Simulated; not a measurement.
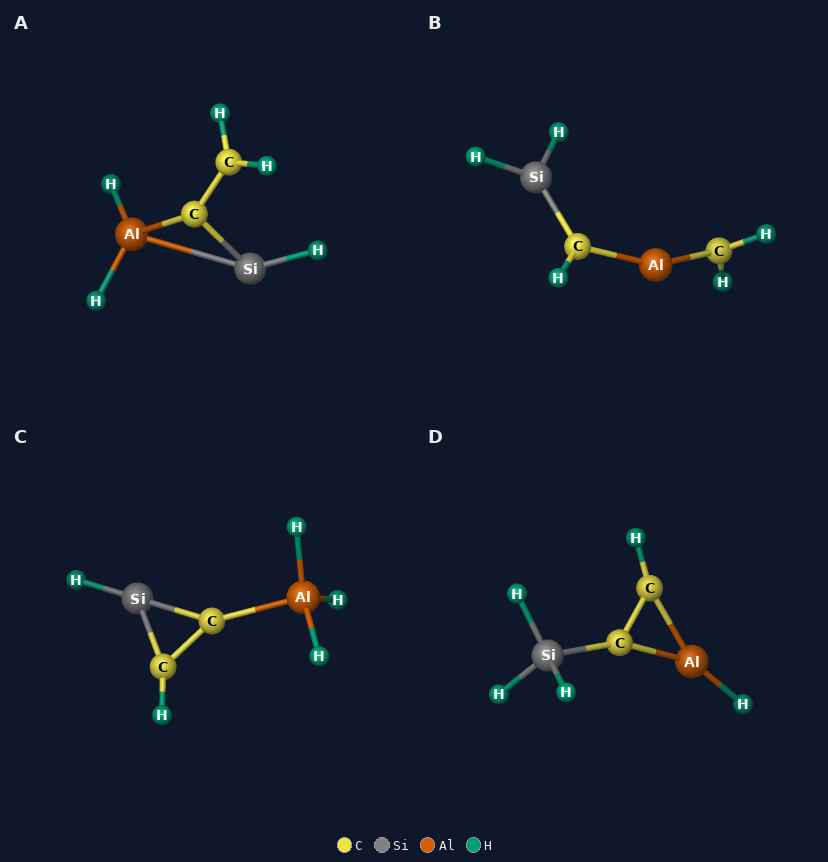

4 stationary structures of one formula. Geometries: PBE-D4/def2-SVP. Electronic energies: PBE-D4/def2-SVP, without zero-point energy. No frequency run is at hand to confirm each as a minimum. Each is one conformer, not always the lowest.

> Which structure is the most stable?

D is lowest; A lies 16.0 kcal/mol above it, B lies 22.0 kcal/mol above it, C lies 56.6 kcal/mol above it.

Time and hardware: 4 timed runs behind this (inputs of 9 atoms) needed 15 to 54 s of wall time each, on 2 threads of Arm Neoverse V1 or Arm Neoverse V2. The hosts were shared, and the program was a development build.
